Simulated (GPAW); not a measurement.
# How the smearing moves the magnetism of 1 ML Co on Nb(001), 3 substrate layers

Two starts of 1 ML Co on Nb(001), 3 substrate layers are run at each rung of the smearing. Which rung is enough?

Calculated with GPAW 26.7.0; PBE; plane waves with GPAW's PAW setups, scalar-relativistic.

**1. Starting point**

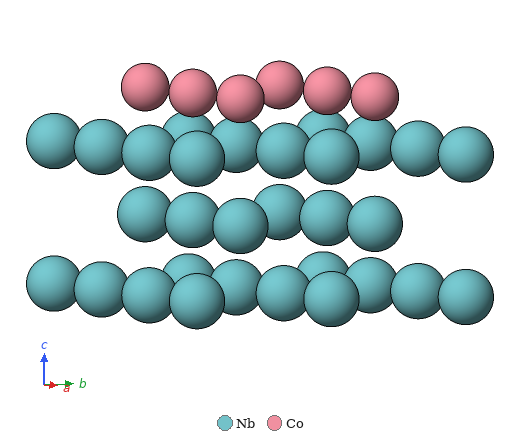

The starting structure, seen from the side, with the c axis up (niobium teal, cobalt pink). 3×2×1 cells are drawn. Some periodic images of atoms are drawn too.

The cell holds 4 atoms: 3 Nb and 1 Co. Cell: a = 3.328 Å, b = 3.328 Å, c = 18.633 Å, α = 90.0°, β = 90.0°, γ = 90.0°. pseudomorphic film on the substrate's lattice, hard-sphere layer spacings, unrelaxed, 14 A of vacuum. Vacuum lies along c.

**2. Rung 1 (width 0.4 eV), start ferro +**

A wide smearing converges easily but acts like a high temperature on the moments; each rung narrows it.

Contents of order1.py:

```python
import json
import numpy as np
from ase import Atoms
from ase.parallel import paropen, parprint
from gpaw import GPAW

atoms = Atoms(['Nb', 'Nb', 'Nb', 'Co'],
    cell=[[3.3279, 0.0, 0.0],
         [0.0, 3.3279, 0.0],
         [0.0, 0.0, 18.633329]],
    scaled_positions=[[0.0, 0.0, 0.375671],
         [0.5, 0.5, 0.464971],
         [0.0, 0.0, 0.55427],
         [0.5, 0.5, 0.624329]],
    pbc=True,
    magmoms=[0.0, 0.0, 0.0, 2.0])
atoms.calc = GPAW(mode={'name': 'pw', 'ecut': 550},
    xc='PBE',
    kpts={'size': (8, 8, 1), 'gamma': True},
    occupations={'name': 'fermi-dirac', 'width': 0.4},
    convergence={'density': 1e-05, 'energy': 1e-05},
    maxiter=200,
    symmetry={'tolerance': 1e-4},
    txt='order1.txt')
e = atoms.get_potential_energy(force_consistent=True)
res = {'free_energy': e, 'energy_sigma0': atoms.get_potential_energy(), 'fermi_energy': atoms.calc.get_fermi_level()}
res['moments'] = atoms.get_magnetic_moments().tolist()
res['total'] = atoms.get_magnetic_moment()
parprint('site moments (muB):', np.round(res['moments'], 3))
parprint(f"total moment: {res['total']:.3f} muB")
parprint(f'free energy: {e:.6f} eV')
atoms.calc.write('order1.gpw')
with paropen('results.json', 'w') as f:
    json.dump(res, f)
```

Run with:

```sh
> OMP_NUM_THREADS=1 mpirun -n 4 gpaw python order1.py > order1.log
```

Log:

```text
site moments (muB): [-0.007  0.014 -0.073  0.775]
total moment: 0.708 muB
free energy: -37.467360 eV

--- order1.txt ---
Input parameters:
  mode=PW(ecut=550),
  convergence={'density': 1e-05, 'energy': 1e-05},
  kpts=MonkhorstPack(size=(8, 8, 1), gamma=True),
  maxiter=200,
  occupations=Occupations(name='fermi-dirac', width=0.4),
  symmetry=Symmetry(tolerance=0.0001),
  xc=XC(name='PBE')

Diagonalizing LCAO Hamiltonian
Converting LCAO to pw mode
   .-------.
  /|       |
 * |       |
 | |       |
 | |       |
 | |       |
 | |       |
 | |       |
 | |       |
 | |       |
 | |  Co   |
 | |       |
 Nb|       |
 | |  Nb   |
 | |       |
 | |       |
 Nb|       |
 | |       |
 | |       |
 | |       |
 | |       |
 | |       |
 | |       |
 | .-------.
 |/       /
 *-------*

Atoms  # Å, Bohr magnetons
|   | symbol |        x |        y |         z |    initial magnetic moments |
|---|--------|----------|----------|-----------|-----------------------------|
| 0 |     Nb | 0.000000 | 0.000000 |  7.000001 | ( 0.0000,  0.0000,  0.0000) |
| 1 |     Nb | 1.663950 | 1.663950 |  8.663958 | ( 0.0000,  0.0000,  0.0000) |
| 2 |     Nb | 0.000000 | 0.000000 | 10.327895 | ( 0.0000,  0.0000,  0.0000) |
| 3 |     Co | 1.663950 | 1.663950 | 11.633328 | ( 0.0000,  0.0000,  2.0000) |

Unit cell  # Å
| periodic |        x |        y |         z |   lengths |    angles |
|----------|----------|----------|-----------|-----------|-----------|
|      yes | 3.327900 | 0.000000 |  0.000000 |  3.327900 | 90.000000 |
|      yes | 0.000000 | 3.327900 |  0.000000 |  3.327900 | 90.000000 |
|      yes | 0.000000 | 0.000000 | 18.633329 | 18.633329 | 90.000000 |

Number of symmetries: 8

BZ-sampling:
  Number of BZ points: 64
  Number of IBZ points: 15

  Monkhorst-Pack size: [8, 8, 1]
  Monkhorst-Pack shift: [0.0625, 0.0625, 0.0]

Plane wave coefficients: 6080
Cutoff: 550.0 eV

Spin-components: 2 (collinear spins)
Bands:           34
Projectors:      24
Spin-degeneracy: 1
Datatype:        complex128

Parallelization:
  kpt:    4
  domain: 1
  band:   1

Density:
  Valence electrons: 48.0
  Components: 2
  Grid points: [ 18  18 105]
  Charge: 0.0  # |e|

Potential:
  Grid points: [ 18  18 105]

[... setups left out ...]
Reference energy: -349621.153273  # eV

eigensolver:
  PPCG
  Converge bands: occupied
  niter=2

density mixing:
  MSR1-Mixer
  Pratt-step length: 0.05
  Maximum mixing coefficient: 0.75
  Old densities: 10
  SVD Regularization: 0.005
  Good broyden scale: 1.0
  Trust region scale: 1.0
  Backstep threshold: 4.0
  History deletion threshold: 6.0
  Fourier metric: weight=20.0, sigma=0.015

occupation numbers:
  Fermi-Dirac:
    width: 0.4000  # eV

poisson solver:
  ecut: 4400.0  # eV

xc functional:
  name: PBE with 2 nearest neighbor stencil

convergence criteria:
- Maximum integral of absolute [dens]ity change: 1e-05 electrons / valence electron
- Maximum [total energy] change in last 3 cyles: 1e-05 eV / valence electron
- Maximum integral of absolute [eigenst]ate change: 4e-08 eV^2 / valence electron
maximum number of iterations: 200

SCF iterations
|iter     |      energy | eigst |  dens |  magmom |
|---------|-------------|-------|-------|---------|
|iter:   1|       0s |  -41.791795 | +0.18 |       |  +2.0052|
|iter:   2|       3s |  -40.762254 | -0.77 | -0.74 |  +1.9270|
|iter:   3|       6s |  -38.825969 | -1.22 | -0.80 |  +1.9420|
|iter:   4|       9s |  -38.020856 | -0.61 | -0.85 |  +1.7646|
|iter:   5|      12s |  -36.516831 | -1.35 | -0.90 |  +1.7388|
|iter:   6|      15s |  -36.036237 | -1.30 | -1.16 |  +1.5779|
|iter:   7|      18s |  -35.875556 | -1.53 | -1.35 |  +1.4571|
|iter:   8|      21s |  -35.895198 | -2.40 | -1.53 |  +1.4026|
|iter:   9|      24s |  -35.847485 | -2.78 | -1.64 |  +1.2391|
|iter:  10|      27s |  -35.857165 | -3.09 | -1.99 |  +1.0963|
|iter:  11|      30s |  -35.864957 | -3.48 | -2.41 |  +1.0390|
|iter:  12|      33s |  -35.859622 | -3.24 | -2.37 |  +0.9414|
|iter:  13|      36s |  -35.857661 | -3.24 | -2.58 |  +0.8468|
|iter:  14|      39s |  -35.857978 | -3.52 | -2.44 |  +0.7974|
|iter:  15|      42s |  -35.853031 | -3.60 | -2.77 |  +0.7652|
|iter:  16|      45s |  -35.851948 | -3.88 | -2.62 |  +0.7516|
|iter:  17|      48s |  -35.851977 | -4.63 | -2.86 |  +0.7388|
|iter:  18|      51s |  -35.850955 | -5.11 | -3.29 |  +0.7288|
|iter:  19|      54s |  -35.849489 | -5.25 | -3.48 |  +0.7204|
|iter:  20|      57s |  -35.849594 | -5.54 | -3.60 |  +0.7129|
|iter:  21|      60s |  -35.849350c| -6.68 | -3.95 |  +0.7117|
|iter:  22|      63s |  -35.848802 | -6.30 | -4.19 |  +0.7087|
|iter:  23|      66s |  -35.848964 | -6.94 | -3.89 |  +0.7073|
|iter:  24|      69s |  -35.848915c| -7.52c| -4.48 |  +0.7071|
|iter:  25|      71s |  -35.848969c| -7.46c| -4.60 |  +0.7076|
|iter:  26|      73s |  -35.849004c| -7.62c| -4.92 |  +0.7081|
|iter:  27|      75s |  -35.848983c| -7.76c| -4.93 |  +0.7081|
|iter:  28|      77s |  -35.848986c| -7.86c| -5.15c|  +0.7080|

Converged in 28 steps
Energy contributions relative to reference atoms: (reference = -349621.153273)

Energy contributions:
  Kinetic:          -9.884771
  Coulomb:          -4.595886
  Zero:             -0.176989
  External:          0.000000
  Xc:              -19.572967
  Entropy:          -3.236747
  Spinorbit:         0.000000
  ----------------------------
  Free energy:     -37.467360
  Extrapolated:    -35.848986

dipole moment: (-24.348195, -24.348195, -0.067455)  # |e|*Ang

Total magnetic moment: (0.000000, 0.000000, 0.708045)

Local magnetic moments
|        x |        y |         z |
|----------|----------|-----------|
| 0.000000 | 0.000000 | -0.006972 |  # Nb   0
| 0.000000 | 0.000000 |  0.013601 |  # Nb   1
| 0.000000 | 0.000000 | -0.073499 |  # Nb   2
| 0.000000 | 0.000000 |  0.774647 |  # Co   3

Fermi level: 0.949
Eigenvalues  # (at kpt = [0.000, 0.000, 0.000])
| band index |      eig [eV] | occ [0-1] |      eig [eV] | occ [0-1] |
|------------|---------------|-----------|---------------|-----------|
|          0 |       -54.046 |     1.000 |       -54.052 |     1.000 |
|        ... |               |           |               |           |
|         15 |        -2.220 |     1.000 |        -2.179 |     1.000 |
|         16 |        -1.422 |     0.997 |        -1.168 |     0.995 |
|         17 |        -1.408 |     0.997 |        -1.126 |     0.994 |
|         18 |        -0.506 |     0.974 |        -0.001 |     0.915 |
|         19 |        -0.415 |     0.968 |         0.266 |     0.846 |
|         20 |        -0.415 |     0.968 |         0.266 |     0.846 |
|         21 |         0.295 |     0.837 |         0.672 |     0.666 |
|         22 |         0.344 |     0.820 |         0.826 |     0.576 |
|         23 |         1.076 |     0.421 |         1.065 |     0.428 |
|         24 |         1.076 |     0.421 |         1.065 |     0.428 |
|         25 |         1.146 |     0.379 |         1.150 |     0.377 |
|         26 |         1.714 |     0.129 |         1.754 |     0.118 |
|         27 |         1.889 |     0.087 |         1.877 |     0.089 |
|         28 |         1.889 |     0.087 |         1.877 |     0.089 |
|         29 |         2.599 |     0.016 |         2.688 |     0.013 |
|         30 |         3.302 |     0.003 |         3.311 |     0.003 |
|        ... |               |           |               |           |
|         33 |         4.080 |     0.000 |         4.084 |     0.000 |

No gap
No difference between direct/indirect transitions
```

Elapsed: 85 s, on 4 MPI ranks of Arm Neoverse V1, shared host; peak memory 1.2 GiB.

Spin moment in the augmentation sphere by atom:

```csv
atom,spin moment in the augmentation sphere (μB)
Nb1,-0.007
Nb2,0.014
Nb3,-0.073
Co4,0.775
```

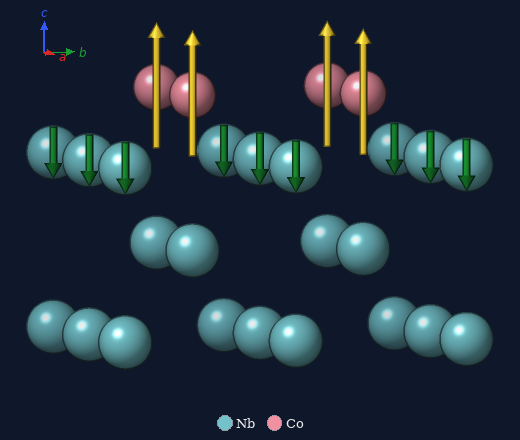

Spin moment in the augmentation sphere as arrows, the longest 0.775 μB. Up and down stand for the sign. Arrows give size and sign along the axis of quantisation, drawn up and down the page. Each arrow also spans its atom, so small moments look longer than they are. The two directions have two colours. 2×2×1 cells are drawn. Some periodic images of atoms are drawn too.

Numbers from this step:

| Property | Result |
| --- | --- |
| magnetization | 0.7080 μB |
| final state | ferromagnetic |

After 28 cycles the largest moment stands at 0.775 μB.

**3. Rung 1 (width 0.4 eV), start antiferro q=(1/2,1/2,0) +-**

The second start gives the energy difference between the two end states, the quantity that is followed up the ladder. Its q is in fractions of the reciprocal vectors of the first run's cell.

Contents of order2.py:

```python
import json
import numpy as np
from ase import Atoms
from ase.parallel import paropen, parprint
from gpaw import GPAW

atoms = Atoms(['Nb', 'Nb', 'Nb', 'Nb', 'Nb', 'Nb', 'Co', 'Co'],
    cell=[[6.6558, 0.0, 0.0],
         [3.3279, 3.3279, 0.0],
         [0.0, 0.0, 18.633329]],
    scaled_positions=[[0.0, 0.0, 0.375671],
         [0.5, 0.0, 0.375671],
         [0.0, 0.5, 0.464971],
         [0.5, 0.5, 0.464971],
         [0.0, 0.0, 0.55427],
         [0.5, 0.0, 0.55427],
         [0.0, 0.5, 0.624329],
         [0.5, 0.5, 0.624329]],
    pbc=True,
    magmoms=[0.0, 0.0, 0.0, 0.0, 0.0, 0.0, 2.0, -2.0])
atoms.calc = GPAW(mode={'name': 'pw', 'ecut': 550},
    xc='PBE',
    kpts={'size': (4, 8, 1), 'gamma': True},
    occupations={'name': 'fermi-dirac', 'width': 0.4},
    convergence={'density': 1e-05, 'energy': 1e-05},
    maxiter=200,
    symmetry={'tolerance': 1e-4},
    txt='order2.txt')
e = atoms.get_potential_energy(force_consistent=True)
res = {'free_energy': e, 'energy_sigma0': atoms.get_potential_energy(), 'fermi_energy': atoms.calc.get_fermi_level()}
res['moments'] = atoms.get_magnetic_moments().tolist()
res['total'] = atoms.get_magnetic_moment()
parprint('site moments (muB):', np.round(res['moments'], 3))
parprint(f"total moment: {res['total']:.3f} muB")
parprint(f'free energy: {e:.6f} eV')
atoms.calc.write('order2.gpw')
with paropen('results.json', 'w') as f:
    json.dump(res, f)
```

Run with:

```sh
> OMP_NUM_THREADS=1 mpirun -n 4 gpaw python order2.py > order2.log
```

Log:

```text
site moments (muB): [-0.    -0.     0.015 -0.015  0.     0.     0.784 -0.784]
total moment: -0.000 muB
free energy: -74.932650 eV

--- order2.txt ---
Input parameters:
  mode=PW(ecut=550),
  convergence={'density': 1e-05, 'energy': 1e-05},
  kpts=MonkhorstPack(size=(4, 8, 1), gamma=True),
  maxiter=200,
  occupations=Occupations(name='fermi-dirac', width=0.4),
  symmetry=Symmetry(tolerance=0.0001),
  xc=XC(name='PBE')

Diagonalizing LCAO Hamiltonian
Converting LCAO to pw mode

            Co      Co

       Nb      Nb
            Nb      Nb

       Nb      Nb

Atoms  # Å, Bohr magnetons
|   | symbol |        x |        y |         z |    initial magnetic moments |
|---|--------|----------|----------|-----------|-----------------------------|
| 0 |     Nb | 0.000000 | 0.000000 |  7.000001 | ( 0.0000,  0.0000,  0.0000) |
| 1 |     Nb | 3.327900 | 0.000000 |  7.000001 | ( 0.0000,  0.0000,  0.0000) |
| 2 |     Nb | 1.663950 | 1.663950 |  8.663958 | ( 0.0000,  0.0000,  0.0000) |
| 3 |     Nb | 4.991850 | 1.663950 |  8.663958 | ( 0.0000,  0.0000,  0.0000) |
| 4 |     Nb | 0.000000 | 0.000000 | 10.327895 | ( 0.0000,  0.0000,  0.0000) |
| 5 |     Nb | 3.327900 | 0.000000 | 10.327895 | ( 0.0000,  0.0000,  0.0000) |
| 6 |     Co | 1.663950 | 1.663950 | 11.633328 | ( 0.0000,  0.0000,  2.0000) |
| 7 |     Co | 4.991850 | 1.663950 | 11.633328 | ( 0.0000,  0.0000, -2.0000) |

Number of symmetries: 2

BZ-sampling:
  Number of BZ points: 32
  Number of IBZ points: 18

  Monkhorst-Pack size: [4, 8, 1]
  Monkhorst-Pack shift: [0.125, 0.0625, 0.0]

Plane wave coefficients: 12160
Cutoff: 550.0 eV

[...]
Energy contributions:
  Kinetic:         -19.814169
  Coulomb:          -9.159505
  Zero:             -0.353487
  External:          0.000000
  Xc:              -39.157738
  Entropy:          -6.447751
  Spinorbit:         0.000000
  ----------------------------
  Free energy:     -74.932650
  Extrapolated:    -71.708775

dipole moment: (-139.561055, -48.696496, -0.133934)  # |e|*Ang

Total magnetic moment: (0.000000, 0.000000, -0.000355)

Local magnetic moments
|        x |        y |         z |
|----------|----------|-----------|
| 0.000000 | 0.000000 | -0.000112 |  # Nb   0
| 0.000000 | 0.000000 | -0.000104 |  # Nb   1
| 0.000000 | 0.000000 |  0.014724 |  # Nb   2
| 0.000000 | 0.000000 | -0.014686 |  # Nb   3
| 0.000000 | 0.000000 |  0.000003 |  # Nb   4
| 0.000000 | 0.000000 |  0.000001 |  # Nb   5
| 0.000000 | 0.000000 |  0.783975 |  # Co   6
| 0.000000 | 0.000000 | -0.784018 |  # Co   7

Fermi level: 0.950
Eigenvalues  # (at kpt = [0.000, 0.000, 0.000])
| band index |      eig [eV] | occ [0-1] |      eig [eV] | occ [0-1] |
|------------|---------------|-----------|---------------|-----------|
|          0 |       -54.048 |     1.000 |       -54.048 |     1.000 |
|        ... |               |           |               |           |
|         39 |        -0.134 |     0.938 |        -0.134 |     0.938 |
|         40 |        -0.132 |     0.937 |        -0.132 |     0.937 |
|         41 |         0.144 |     0.882 |         0.144 |     0.882 |
|         42 |         0.206 |     0.865 |         0.206 |     0.865 |
[...]
|         52 |         1.869 |     0.091 |         1.869 |     0.091 |
|         53 |         1.920 |     0.081 |         1.920 |     0.081 |
|         54 |         1.920 |     0.081 |         1.920 |     0.081 |
|        ... |               |           |               |           |
|         61 |         4.203 |     0.000 |         4.203 |     0.000 |

No gap
No difference between direct/indirect transitions

[key lines of the parts left out:]
Converged in 40 steps
```

The job ended after 11 min (4 MPI ranks; peak memory 2.4 GiB).

Spin moment in the augmentation sphere by atom:

```csv
atom,spin moment in the augmentation sphere (μB)
Nb1,0.000
Nb2,0.000
Nb3,0.015
Nb4,-0.015
Nb5,0.000
Nb6,0.000
Co7,0.784
Co8,-0.784
```

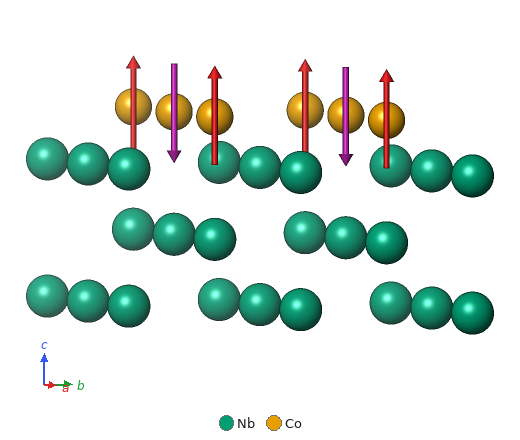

Spin moment in the augmentation sphere as arrows, the longest 0.784 μB. Up and down stand for the sign. Arrows give size and sign along the axis of quantisation, drawn up and down the page. The two directions have two colours. 1×2×1 cells are drawn. Some periodic images of atoms are drawn too.

This step gave:

| Item | Value |
| --- | --- |
| magnetization | 0 μB |
| final state | antiferromagnetic |

This start lies +1.0 meV a seeded atom from the first; its largest moment is 0.784 μB.

**4. Rung 2 (width 0.2 eV), start ferro +**

order1.py is the script of step 2 with these lines changed:

```diff
@@ -19,3 +19,3 @@
     kpts={'size': (8, 8, 1), 'gamma': True},
-    occupations={'name': 'fermi-dirac', 'width': 0.4},
+    occupations={'name': 'fermi-dirac', 'width': 0.2},
     convergence={'density': 1e-05, 'energy': 1e-05},
```

Run with:

```sh
> OMP_NUM_THREADS=1 mpirun -n 4 gpaw python order1.py > order1.log
```

Log:

```text
site moments (muB): [-0.032  0.028 -0.132  1.102]
total moment: 0.926 muB
free energy: -36.252961 eV

--- order1.txt ---
Input parameters:
  mode=PW(ecut=550),
  convergence={'density': 1e-05, 'energy': 1e-05},
  kpts=MonkhorstPack(size=(8, 8, 1), gamma=True),
  maxiter=200,
  occupations=Occupations(name='fermi-dirac', width=0.2),
  symmetry=Symmetry(tolerance=0.0001),
  xc=XC(name='PBE')

[...]
|         18 |        -0.478 |     0.999 |         0.166 |     0.986 |
[...]
|         27 |         1.969 |     0.009 |         1.926 |     0.011 |
|         28 |         1.969 |     0.009 |         1.926 |     0.011 |
|         29 |         2.673 |     0.000 |         2.804 |     0.000 |
|        ... |               |           |               |           |
|         33 |         4.158 |     0.000 |         4.147 |     0.000 |

No gap
No difference between direct/indirect transitions

[key lines of the parts left out:]
Free energy:     -36.252961
Converged in 27 steps
dipole moment: (-24.358745, -24.358745, -0.069415)  # |e|*Ang
Fermi level: 1.020
```

Wall time 80 s (4 MPI ranks); peak memory 1.1 GiB.

Numbers from this step:

```yaml
magnetization: 0.9260 μB
final_state: ferromagnetic
largest_moment: 1.102 μB
```

The largest moment moves by +0.33 μB from rung 1, at 0.95 times its CPU time.

**5. Rung 2 (width 0.2 eV), start antiferro q=(1/2,1/2,0) +-**

order2.py is the script of step 3 with these lines changed:

```diff
@@ -23,3 +23,3 @@
     kpts={'size': (4, 8, 1), 'gamma': True},
-    occupations={'name': 'fermi-dirac', 'width': 0.4},
+    occupations={'name': 'fermi-dirac', 'width': 0.2},
     convergence={'density': 1e-05, 'energy': 1e-05},
```

Run with:

```sh
> OMP_NUM_THREADS=1 mpirun -n 4 gpaw python order2.py > order2.log
```

Log:

```text
site moments (muB): [-0.     0.     0.034 -0.034  0.    -0.     1.243 -1.243]
total moment: -0.000 muB
free energy: -72.531753 eV

--- order2.txt ---
Input parameters:
  mode=PW(ecut=550),
  convergence={'density': 1e-05, 'energy': 1e-05},
  kpts=MonkhorstPack(size=(4, 8, 1), gamma=True),
  maxiter=200,
  occupations=Occupations(name='fermi-dirac', width=0.2),
  symmetry=Symmetry(tolerance=0.0001),
  xc=XC(name='PBE')

[...]
|         40 |         0.048 |     0.993 |         0.048 |     0.993 |
[...]
|         50 |         1.840 |     0.017 |         1.840 |     0.017 |
|         51 |         1.944 |     0.010 |         1.944 |     0.010 |
|         52 |         1.944 |     0.010 |         1.944 |     0.010 |
|        ... |               |           |               |           |
|         61 |         4.313 |     0.000 |         4.313 |     0.000 |

No gap
No difference between direct/indirect transitions

[key lines of the parts left out:]
Free energy:     -72.531753
Converged in 30 steps
dipole moment: (-139.605992, -48.715927, -0.131307)  # |e|*Ang
Fermi level: 1.028
```

The job ended after 8.1 min (4 MPI ranks; peak memory 2.3 GiB).

Numbers from this step:

- magnetization: 0 μB
- final state: antiferromagnetic
- largest moment: 1.243 μB

This start lies -12.9 meV a seeded atom from the first, a change of -13.9 meV since rung 1; its largest moment is 1.24 μB.

**6. Rung 3 (width 0.1 eV), start ferro +**

order1.py is the script of step 4 with these lines changed:

```diff
@@ -19,3 +19,3 @@
     kpts={'size': (8, 8, 1), 'gamma': True},
-    occupations={'name': 'fermi-dirac', 'width': 0.2},
+    occupations={'name': 'fermi-dirac', 'width': 0.1},
     convergence={'density': 1e-05, 'energy': 1e-05},
```

Run with:

```sh
> OMP_NUM_THREADS=1 mpirun -n 4 gpaw python order1.py > order1.log
```

Log:

```text
site moments (muB): [-0.077  0.026 -0.147  1.118]
total moment: 0.828 muB
free energy: -35.952414 eV

--- order1.txt ---
Input parameters:
  mode=PW(ecut=550),
  convergence={'density': 1e-05, 'energy': 1e-05},
  kpts=MonkhorstPack(size=(8, 8, 1), gamma=True),
  maxiter=200,
  occupations=Occupations(name='fermi-dirac', width=0.1),
  symmetry=Symmetry(tolerance=0.0001),
  xc=XC(name='PBE')

[...]
|         18 |        -0.416 |     1.000 |         0.202 |     1.000 |
[...]
|         27 |         2.000 |     0.000 |         1.923 |     0.000 |
|         28 |         2.000 |     0.000 |         1.923 |     0.000 |
|         29 |         2.699 |     0.000 |         2.831 |     0.000 |
|        ... |               |           |               |           |
|         33 |         4.186 |     0.000 |         4.154 |     0.000 |

No gap
No difference between direct/indirect transitions

[key lines of the parts left out:]
Free energy:     -35.952414
Converged in 27 steps
dipole moment: (-24.362014, -24.362014, -0.065236)  # |e|*Ang
Fermi level: 1.040
```

Run time: 78 s. Hardware: 4 MPI ranks; peak memory 1.2 GiB; 5.2 min of CPU time.

This step gave:

```
magnetization  : 0.8279 μB
final state    : ferromagnetic
largest moment : 1.118 μB
```

The largest moment moves by +0.02 μB from rung 2, at 0.98 times its CPU time.

(Continued in part 2 of 2.)

[Logs and program files are shortened in this print: banners, set-up blocks, solver, clock and traceback lines can be left out without a mark of their own.]

[Logs are printed without paths, hosts, clocks, repeated set-up lines and the standing remarks that a program may print on its own settings, such as how far it seeks lower states.]

[Hosts, paths, dates, database ids (printed as entryN), source tags and the programs' standing remarks are cut or masked in the printed files.]

[Where a cell is said to come from a database of computed structures, the database is the Materials Project.]
